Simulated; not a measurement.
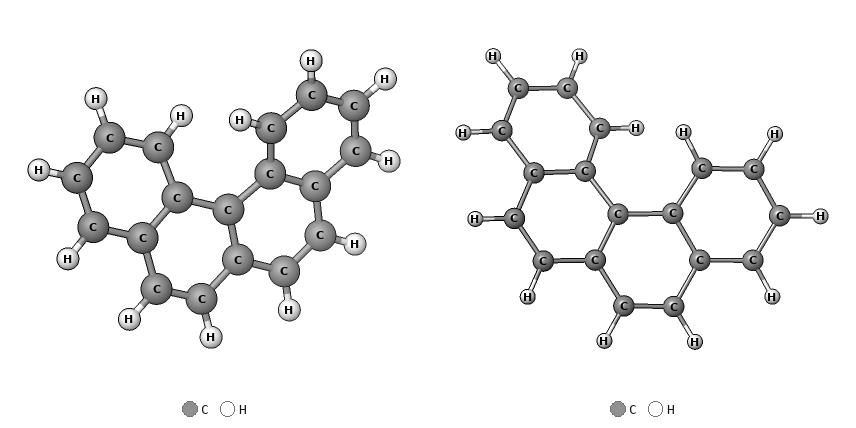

(Drawn from a calculation with the program.)

Both panels show the same species.

Description:

It has 30 atoms: 18 carbon and 12 hydrogen (C18H12). As SMILES it reads `c1ccc2c(c1)ccc1ccc3ccccc3c12`. Independent rings (smallest set): 4 of 6 members, 4 of them aromatic. The point group is C2. Coordination: 18 C trigonal planar.

Timing: the PBE0-D4/def2-TZVP relaxation behind this (30 atoms in its input) took 15 s (wall time) on one NVIDIA H100 GPU, with 10 threads of AMD EPYC 7R13. The host was shared with other jobs. The program was a development build.
